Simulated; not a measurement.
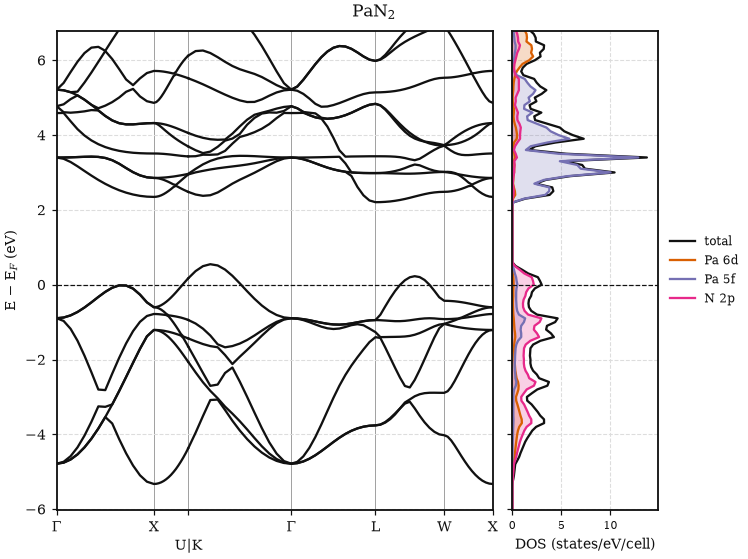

Write a caption that states what the plot shows.

Band structure and density of states of PaN$_{2}$, space group Fm-3m, 3 atoms in the cell, fluorite type. Level of theory: DFT PBEsol, scalar-relativistic, plane waves, PAW, spin-polarised, 10×10×10 k mesh, 420 eV cutoff. Energies are counted from the Fermi level. The partial curves are projected on Löwdin-orthogonalised atomic shells.

A metal: bands cross the Fermi level along this path. At X the nearest levels lie 0.60 eV below and 2.35 eV above the Fermi level. The density of states at the Fermi level is about 2.5 per eV and cell (mean within 0.25 eV), or 0.85 per atom. By projected weight, the states within 0.3 eV of the Fermi level are N 2p (75 %) and Pa 5f (20 %).

The structure was built from a prototype or by substitution, so it need not be a known phase. Some starting moments didn't survive the run. Spin-orbit coupling is left out, which matters for Pa.

A run of the calculation behind this (3 atoms in its input, 2 SCF iterations) took 4.9 s of wall time on 4 threads of Intel Xeon Platinum 8488C (Sapphire Rapids), with a peak memory of 0.51 GiB. The host was shared with other jobs. The program was a development build.
